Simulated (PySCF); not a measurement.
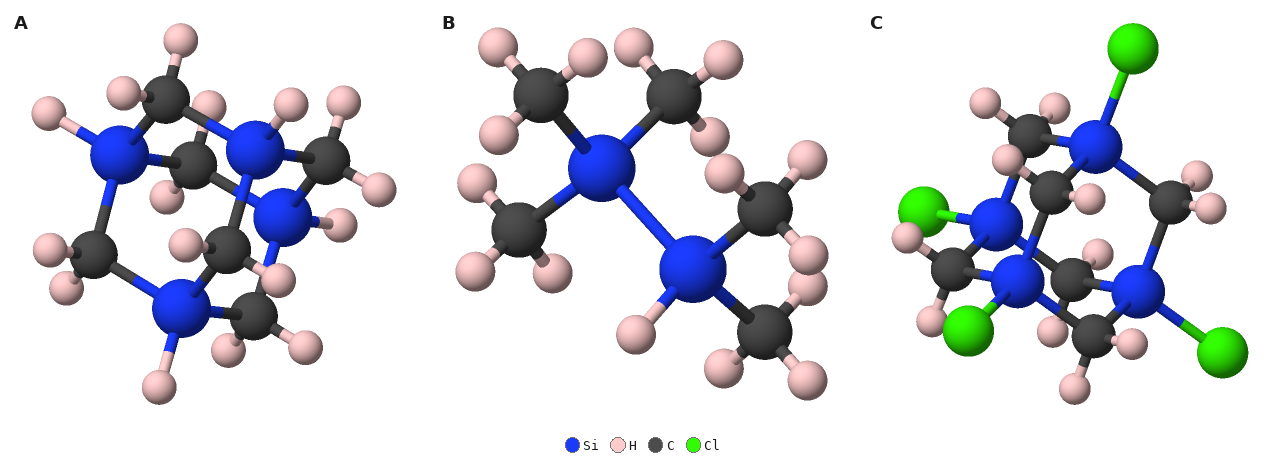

The picture comes from a calculation with PySCF.

### Which panel belongs to which SMILES?
(1) Cl[Si@]12C[Si@]3(Cl)C[Si@](Cl)(C1)C[Si@](Cl)(C2)C3
(2) C1[SiH]2C[SiH]3C[SiH]1C[SiH](C2)C3
(3) C[SiH](C)[Si](C)(C)C

A is (2), B is (3), C is (1).

Cost: 3 timed runs behind this (inputs of 23 to 26 atoms) needed 93 s to 5.4 min of wall time each, on 2 threads of various AMD EPYC and Intel Xeon processors. The hosts were shared with other jobs.
